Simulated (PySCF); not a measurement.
Excited-state calculation, with input and output: C$_{3}$H$_{13}$NSi$_{2}$

- system: C$_{3}$H$_{13}$NSi$_{2}$
- method: TDA PW91/def2-SVPD, vertical, gas phase, core orbitals frozen in the response (PySCF 2.14.0)

The run did not end well. The geometry comes from this level: GFN2-xTB.

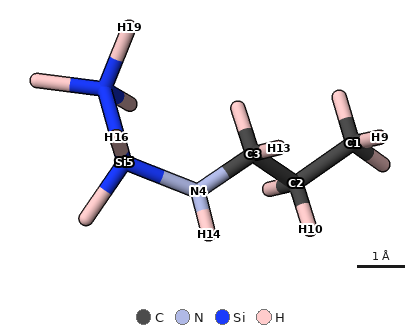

The structure (stick view, seen at a tilt; atoms are numbered from 1 in the order of the input). Bond lengths as drawn: C–C 1.52 to 1.53 Å, C–H 1.09 to 1.10 Å, C–N 1.44 Å, H–N 1.01 Å, H–Si 1.47 to 1.48 Å, N–Si 1.72 Å and Si–Si 2.30 Å.

Input
```
{"job": {"kind": "uv", "xc": "PW91", "basis": "def2-SVPD", "nstates": 6, "ntriplets": 2, "tda": true, "scf": {"max_cycle": 5}}, "charge": 0, "multiplicity": 1}
C     -2.802836    -0.731951     0.063811
C     -1.685769     0.062032    -0.600362
C     -0.623792     0.499674     0.409931
N      0.449529     1.218144    -0.230395
Si     2.109291     1.099177     0.201521
Si     2.657083    -1.136669     0.295531
H     -3.544998    -1.034187    -0.671028
H     -2.403750    -1.625806     0.538045
H     -3.297511    -0.132234     0.825136
H     -2.102189     0.948190    -1.086351
H     -1.205439    -0.544631    -1.370580
H     -0.197913    -0.383716     0.892992
H     -1.099773     1.108704     1.193800
H      0.120241     2.069778    -0.659171
H      2.766120     1.868102    -0.862340
H      2.440398     1.799298     1.464808
H      4.096082    -1.346525     0.108277
H      1.990594    -1.965062    -0.716023
H      2.324829    -1.763067     1.583208
```

The first line tells a small driver script what to run in PySCF; the rest is the geometry in Å.

Launch command:
```bash
OMP_NUM_THREADS=1 python <driver script> task.json out
```

Output
```
final grid: 138304 points
cycle   1  E = -755.3653618335  dE =  1.269e-01  |g| = 5.998e-01  |ddm| = 5.932e+00
cycle   2  E = -755.1336092222  dE =  2.318e-01  |g| = 1.124e+00  |ddm| = 2.376e+00
cycle   3  E = -755.4561850483  dE = -3.226e-01  |g| = 1.630e-01  |ddm| = 1.701e+00
cycle   4  E = -755.4624371196  dE = -6.252e-03  |g| = 6.374e-02  |ddm| = 3.265e-01
cycle   5  E = -755.4633985682  dE = -9.614e-04  |g| = 1.155e-02  |ddm| = 1.046e-01
SCF not converged, last energy = -755.4633985682
```

Outcome

| quantity | value |
| --- | --- |
| outcome | not converged |
| total energy | −755.463399 hartree |
| HOMO | −5.39 eV |
| LUMO | −1.06 eV |
| dipole moment | 1.39 D |
| hardware | 1 CPU thread, shared host |
| wall time | 18 s |
| peak memory | 0.76 GiB |

What went wrong

Some settings of this run were drawn to be unusual or wrong. The run did not converge. At least one of its steps failed, so the values that rest on that step are not results.

Hardware: one thread of Arm Neoverse V1. The machine was shared with other jobs.
